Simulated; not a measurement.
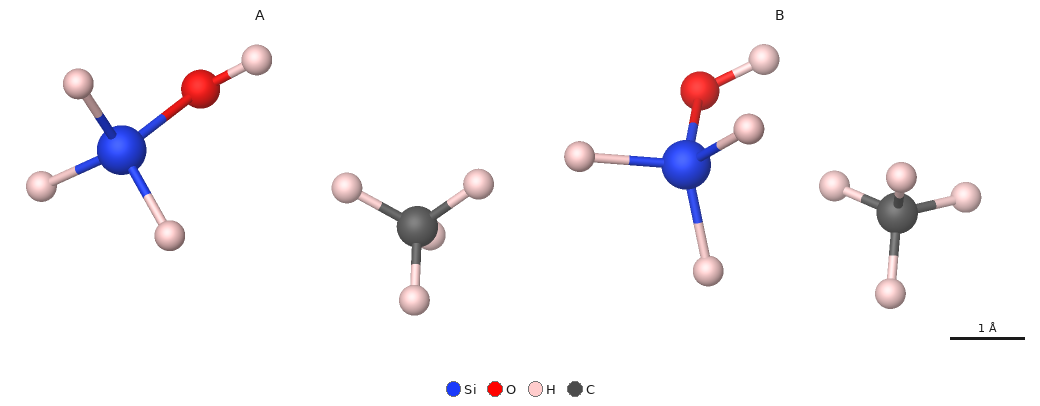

Two geometries of CH8OSi, drawn at one scale. One is the start of a relaxation, the other its converged end. A ball-and-stick model, seen at a tilt.

The calculation used an electronic-structure code, RKS PBE/def2-SVP. (no spin polarisation; force threshold 0.03 eV/Å; at most 50 steps)

Which of the two is the end point?

Structure A is the relaxed one. The run was meant to prepare an end point of a later path (reaction) calculation, from a guessed geometry; whether the relaxed structure still is that end point isn't judged here. After 33 accepted moves (36 points after the start) the energy has fallen by 18.9 kJ/mol. The largest force component goes from 0.89 to 0.021 eV/Å. The line search rejected the trial steps at points 18, 23, 25 of the run, counted from 0. The forces were under the threshold at step 16 (counted from 0), but the run went on from there. The atom that moves furthest after the best rigid fit is an H atom (2.15 Å). By element the largest moves are H 2.15 Å, C 0.76 Å, O 0.72 Å, Si 0.69 Å. Among the contacts that change: O–Si 1.735 → 1.689 Å, C–H 1.090 → 1.107 Å, H–Si 1.502 → 1.509 Å. Bond angles that change, for instance: Si–O–H 112.5° → 115.0°. Among other motions, groups turn about O–Si by about 35°.

Cost: the PBE/def2-SVP relaxation behind this (11 atoms in its input) took 16 s on 2 threads of AMD EPYC 9R45 (Zen 5), with a peak memory of 0.14 GiB. The command was `dft run input.yaml --threads 2 --pin off --max-ram 3072MiB --backend cpu --events-out ev --progress --plain --runs-dir out`. The host was shared, and the program was a development build.
